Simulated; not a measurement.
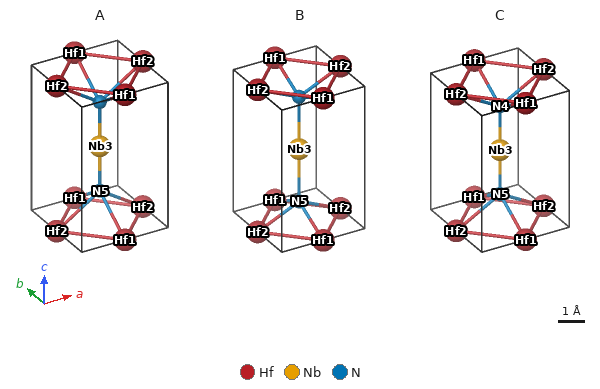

3 geometries from one relaxation of solid Hf$_{2}$NbN$_{2}$ (a generated structure, set up in P4/mmm) (coarse preliminary run), in shuffled order. The picture is a ball-and-stick view of the cell of the calculation, seen from a free direction.

The calculation used DFT PBE, scalar-relativistic, plane waves, PAW. Settings: plane-wave cutoff 420 eV; k-point mesh 6 × 6 × 4; occupations gaussian; smearing width 0.1 eV; no spin polarisation; cell and atoms relaxed; force threshold 0.04 eV/Å; at most 70 steps.

### Put them in the order of the run, from the start to the converged end.

B, C, A. They are steps 0, 2, 7, at +1168 meV per atom, +117 meV per atom relative to the last. The largest moves relative to the cell, 0.40 Å, are those of N4 and N5. N4 goes along −c. Hf and Nb stay in place. Cell: a = b 3.718 → 3.870 Å (+4.1 %), c 6.317 → 6.450 Å (+2.1 %). Volume +10.6 %. Some distances before and after: N4–N5 1.667 → 2.507 Å, Nb3–N4 2.325 → 1.971 Å, Hf1–N4 2.037 → 2.305 Å, Hf1–Hf2 2.629 → 2.736 Å. Among the angles between lasting bonds that change: Hf1–N4–Hf1 131.7° → 114.1°, Hf1–N4–Nb3 114.1° → 122.9°, Hf1–N4–Hf2 80.4° → 72.8°. The space group stays P4/mmm (No. 123). The energy falls by 1168 meV per atom in 6 accepted moves (7 points after the start). The largest force component goes from 9.4 to 0.012 eV/Å. Pressure: 32.81 GPa at the start and 0.26 GPa at the end. The SCF was repeated once at an unchanged geometry on a basis and grid sized afresh for the cell, which shifted the energy by 4.4 meV per atom at most.

The PBE cell relaxation behind this (5 atoms in its input) needed 62 s of wall time on one thread of Intel Xeon at 2.7 GHz, with a peak memory of 0.47 GiB. The command was `dft run input.yaml --threads 1 --pin off --max-ram 2560MiB --backend cpu --events-out ev --progress --plain --runs-dir out`. The host was shared, and the program was a development build.
